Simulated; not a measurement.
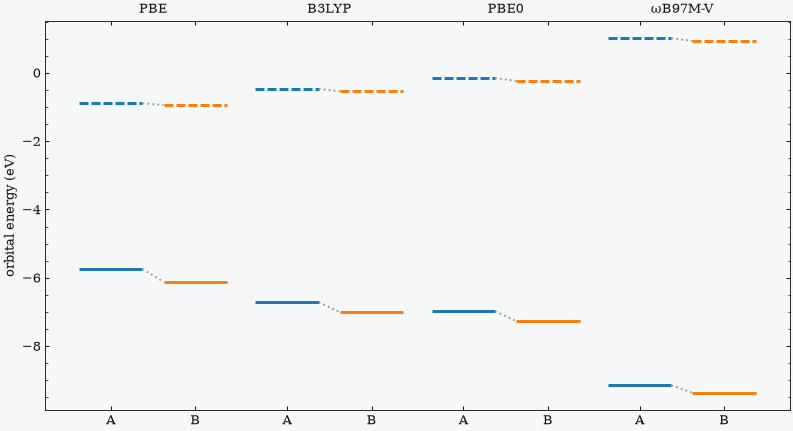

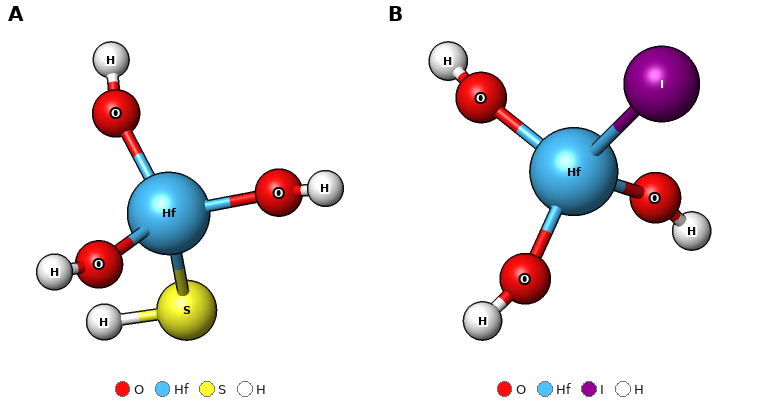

One change: A, HfH₄SO₃ (SMILES [OH][Hf]([OH])([OH])[SH]), becomes B, HfH₃O₃I (SMILES [OH][Hf]([OH])([OH])[I]). SH on Hf is replaced by I. HOMO (solid) and LUMO (dashed) computed in def2-TZVPP at PBE0-D4/def2-TZVP geometries, both minima by their frequencies, gas phase. Empty levels above zero depend strongly on the basis.

What does the change do to HOMO and LUMO?

PBE: the HOMO falls by 0.38 eV, the LUMO falls by 0.05 eV, and the separation goes from 4.85 to 5.18 eV. B3LYP: the HOMO falls by 0.29 eV, the LUMO falls by 0.08 eV, and the separation goes from 6.24 to 6.46 eV. PBE0: the HOMO falls by 0.29 eV, the LUMO falls by 0.08 eV, and the separation goes from 6.83 to 7.03 eV. ωB97M-V: the HOMO falls by 0.21 eV, the LUMO falls by 0.08 eV, and the separation goes from 10.16 to 10.30 eV.

Do the functionals agree on the effect?

They agree on the direction for both levels; the HOMO shift lies between −0.38 and −0.21 eV and the LUMO shift between −0.08 and −0.05 eV, while the separations themselves differ by up to 5.3 eV between functionals.

Caveats: core potentials past krypton; spin-orbit coupling is left out, and with I and Hf it can shift these values.
